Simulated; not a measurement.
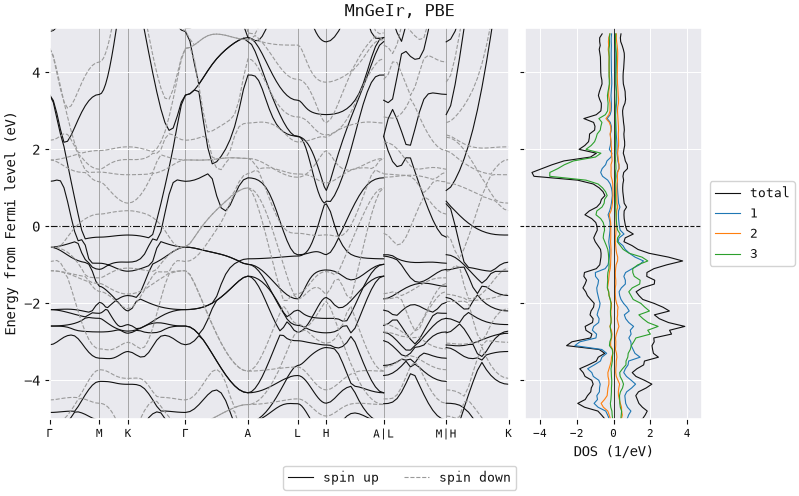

Band structure and density of states. Energies are counted from the Fermi level. The partial curves are projected on Löwdin-orthogonalised atomic shells. Spin-down states are drawn negative.

System: MnGeIr, space group P-6m2, 3 atoms in the cell.

Level of theory: DFT PBE, scalar-relativistic, plane waves, PAW, spin-polarised, 12×12×16 k mesh, 420 eV cutoff.

### The numbered curves are projections. Which is which? The candidates: Ge, Ir, Mn.

1 is Ir; 2 is Ge; 3 is Mn.

### Is there a gap at the Fermi level?

A metal: 2 spin-up and 3 spin-down bands cross the Fermi level along this path.

The structure is an invented one, so it need not be a known or stable phase. Spin-orbit coupling is left out, which matters for Ir.

The run behind this (3 atoms in its input, 2 SCF iterations) needed 2.4 min (wall time) on one thread of Arm Neoverse V2, with a peak memory of 0.63 GiB. The host was shared, so the time is rough. The program was a development build.
